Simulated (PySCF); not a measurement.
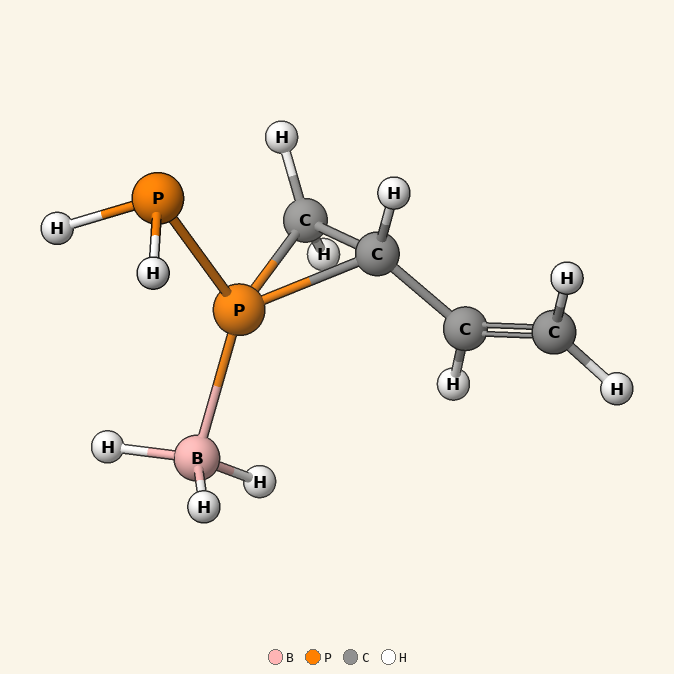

The geometry was computed by an optimisation with GFN2-xTB. No frequency run is at hand to confirm it as a minimum. Properties computed with PBE0/def2-SVPD, gas phase (PySCF 2.14.0). Excitations: vertical, linear response.

Computed properties:

The species is C4H11BP2 (`[BH3-][P@+]1(P)C[C@@H]1C=C`).
- dipole moment: 3.92 D
- HOMO energy (Kohn–Sham orbital): −7.27 eV
- LUMO energy (Kohn–Sham orbital): −0.85 eV
- HOMO–LUMO gap: 6.42 eV
- mean static polarisability: 122.5 bohr³
- lowest vertical singlet excitation: 5.53 eV
- its oscillator strength: 0.079
- brightest of the 8 lowest singlets: 5.94 eV
- its oscillator strength: 0.26

The geometry is semi-empirical. Around B, P such bond lengths and angles can be off by a tenth of an ångström or more and by several degrees, and values that hang on the shape move with them.

Run time: the TDDFT PBE0/def2-SVPD run behind this (18 atoms in its input) took 75 s on one thread of Arm Neoverse N1, with a peak memory of 1 GiB. The host was shared with other jobs.
